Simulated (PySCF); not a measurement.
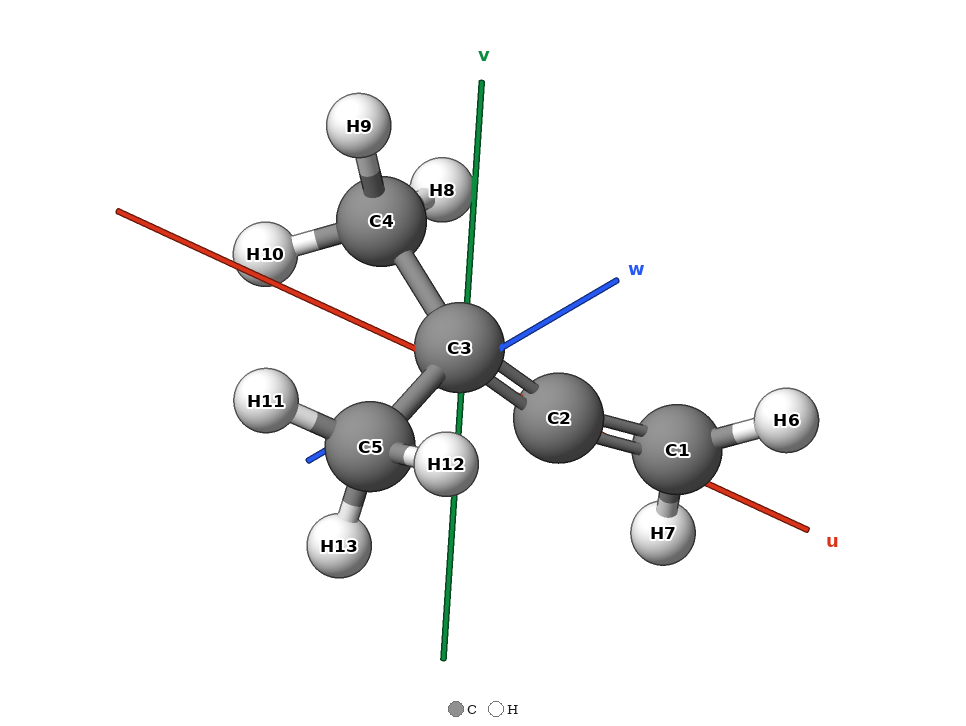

The lines u, v and w are the principal axes of the static dipole polarisability. Geometry: a frame of a GFN2-xTB molecular-dynamics simulation, not a minimum. Method: PBE0/def2-SVPD (PySCF 2.14.0).

Along which axis is the molecule most polarisable, and along which least?

Answer. Most along u (nearly parallel to the C1–C2 bond), least along w.

Give the three principal values.

Answer. u 97.0, v 56.9, w 48.8 bohr³; mean 67.6, anisotropy 44.8 bohr³.

Cost: the TDDFT PBE0/def2-SVPD run behind this (13 atoms in its input) took 28 s on one thread (processor not recorded).
